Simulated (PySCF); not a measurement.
# C6H8N2OSi (SMILES C#Cc1cn([SiH2]OC)cn1): what the fields show

```yaml
atoms:
  - { symbol: C, position_ang: [4.9868, -0.1430, 0.7790] }
  - { symbol: C, position_ang: [3.8046, -0.0536, 0.5230] }
  - { symbol: C, position_ang: [2.4144, 0.0305, 0.2305] }
  - { symbol: C, position_ang: [1.4353, -0.8770, 0.5827] }
  - { symbol: N, position_ang: [0.2518, -0.3796, 0.0858] }
  - { symbol: Si, position_ang: [-1.3590, -1.1037, 0.2196] }
  - { symbol: O, position_ang: [-2.3164, 0.0088, -0.5305] }
  - { symbol: C, position_ang: [-3.7008, -0.0687, -0.7426] }
  - { symbol: C, position_ang: [0.5798, 0.8046, -0.5378] }
  - { symbol: N, position_ang: [1.8513, 1.0752, -0.4699] }
  - { symbol: H, position_ang: [6.0356, -0.2129, 1.0004] }
  - { symbol: H, position_ang: [1.5011, -1.8123, 1.1339] }
  - { symbol: H, position_ang: [-1.6991, -1.2832, 1.6592] }
  - { symbol: H, position_ang: [-1.3763, -2.4235, -0.4724] }
  - { symbol: H, position_ang: [-3.9849, -0.9877, -1.2855] }
  - { symbol: H, position_ang: [-4.0088, 0.7946, -1.3497] }
  - { symbol: H, position_ang: [-4.2619, -0.0374, 0.2079] }
  - { symbol: H, position_ang: [-0.1821, 1.4141, -1.0221] }
```

Geometry: PBE0-D3(BJ)/def2-SVP.

These are results of PBE0/pcSseg-1, SCF density, gas phase, non-relativistic (PySCF 2.14.0), not measurements.

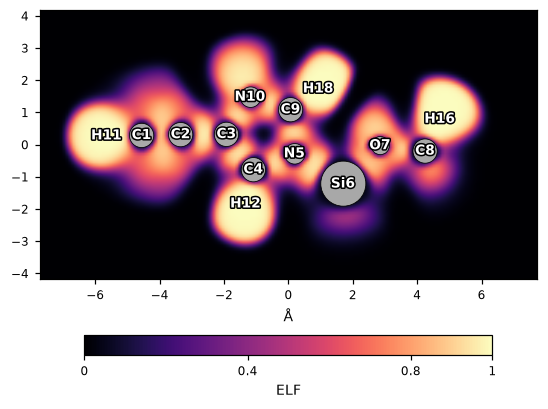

Figure 1. ELF on the plane of atoms Si6, O7 and C8. Grey discs cover the atomic cores.

Read the bonding off the picture.

- The plane passes through C, N, Si, O and H nuclei.
- C–C (1.21 Å): the ELF peaks at about 0.85 between the atoms: a short, multiple covalent bond.
- C–N (1.30 Å): the ELF peaks at about 0.90 between the atoms; a covalent bond.
- C–O (1.40 Å): the ELF peaks at about 0.90 between the atoms (a shared but strongly polarised pair).
- Si–O (1.65 Å): the ELF peaks at about 0.85 between the atoms (a polar covalent bond).
- Si–N (1.77 Å): the ELF peaks at about 0.95 between the atoms (a polar covalent bond).
- The ELF also peaks beside O7 and N10, away from the bonds: lone-pair regions.

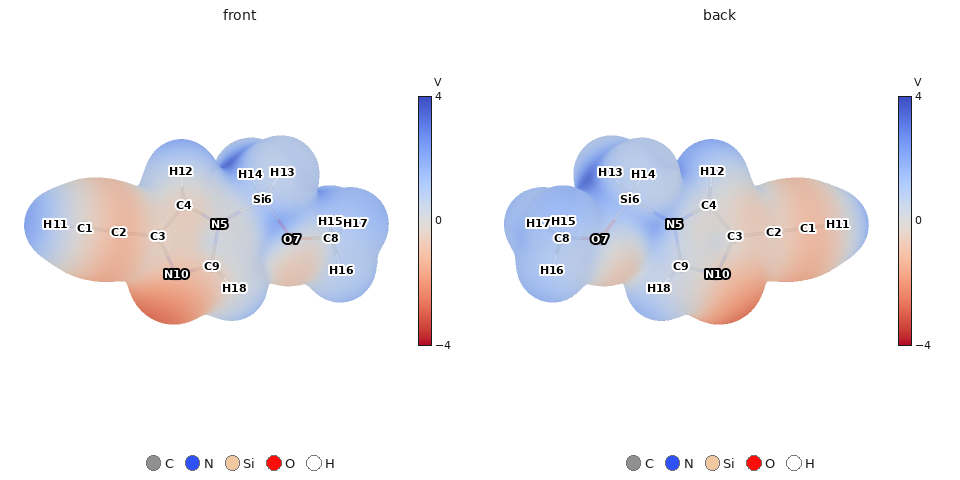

Figure 2. The molecular electrostatic potential painted on the density surface at 0.004 e/bohr³, seen from the front and from behind; red is negative and blue positive.

Where is the surface potential most negative and most positive?

The most negative region (about −2.5 V, or −58 kcal/mol for a unit charge) lies over N10, the most positive (about +3.1 V, or +71 kcal/mol for a unit charge) over Si6. N10 is a likely acceptor of a hydrogen bond.

How polar is the molecule by this calculation?

Its dipole moment is 5.72 D.

Run time: the PBE0/pcSseg-1 NMR shielding run behind this (18 atoms in its input) needed 88 s of wall time on one thread of Intel Xeon at 2.7 GHz, with a peak memory of 0.96 GiB. The host was shared with other jobs, which can slow a run.
